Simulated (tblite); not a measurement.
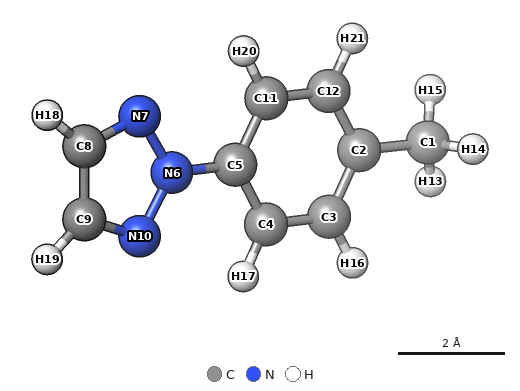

Starting structure of C$_{9}$H$_{9}$N$_{3}$. Style: ball-and-stick. Shown at a tilt.

These are results of GFN2-xTB geometry optimisation, gas phase (tblite), not measurements.

```xyz
21

C     3.7431    0.3680    0.3730
C     2.2398    0.2505    0.2376
C     1.6917   -0.4903   -0.8020
C     0.2956   -0.6243   -0.9177
C    -0.5433   -0.0522    0.0585
N    -1.9549   -0.1963   -0.0536
N    -2.8058    0.3534    0.8563
C    -3.9910   -0.0182    0.3932
C    -3.8303   -0.7766   -0.7754
N    -2.5429   -0.8918   -1.0625
C     0.0122    0.6698    1.1130
C     1.3985    0.8093    1.2137
H     4.2069    0.3663   -0.6015
H     4.1349   -0.4615    0.9619
H     4.0042    1.3217    0.8628
H     2.3186   -0.9489   -1.5422
H    -0.1122   -1.1985   -1.7375
H    -4.9021    0.2594    0.9076
H    -4.5787   -1.2276   -1.4089
H    -0.6106    1.1286    1.8817
H     1.8176    1.3761    2.0519
```

> Predict the outcome.

After 18 geometry steps the energy has fallen by 0.214 eV. N10 moves most after the best rigid fit: 0.067 Å. By element the largest moves are N 0.067 Å, H 0.061 Å, C 0.039 Å. Among the contacts that change: N6–N10 1.359 → 1.316 Å, C5–N6 1.423 → 1.394 Å, C3–C4 1.407 → 1.381 Å, C4–C5 1.409 → 1.390 Å. Among the angles between lasting bonds that change: C12–C11–H20 118.3° → 121.4°, C5–C11–H20 121.6° → 119.1°, N6–N10–C9 102.4° → 104.7°.

The structure at the end:

```xyz
21

C     3.7082    0.3747    0.3711
C     2.2215    0.2358    0.2535
C     1.6565   -0.4824   -0.7952
C     0.2877   -0.6295   -0.9026
C    -0.5377   -0.0517    0.0544
N    -1.9208   -0.1925   -0.0472
N    -2.7549    0.3310    0.8259
C    -3.9546   -0.0168    0.3953
C    -3.7923   -0.7703   -0.7729
N    -2.4980   -0.8613   -1.0228
C     0.0073    0.6669    1.1115
C     1.3782    0.8044    1.2025
H     4.1784    0.3530   -0.6091
H     4.1135   -0.4506    0.9578
H     3.9726    1.3041    0.8700
H     2.2984   -0.9313   -1.5393
H    -0.1566   -1.1828   -1.7142
H    -4.8446    0.2716    0.9140
H    -4.5218   -1.2267   -1.4084
H    -0.6518    1.1063    1.8427
H     1.8018    1.3652    2.0229
```

After the run, drawn alike:

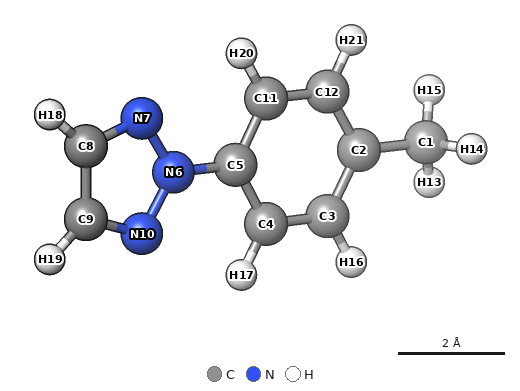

Cost: the GFN2-xTB geometry optimisation behind this (21 atoms in its input) needed 0.13 s on one thread of Arm Neoverse V2, with a peak memory of 0.18 GiB. The host was shared with other jobs, which can slow a run.
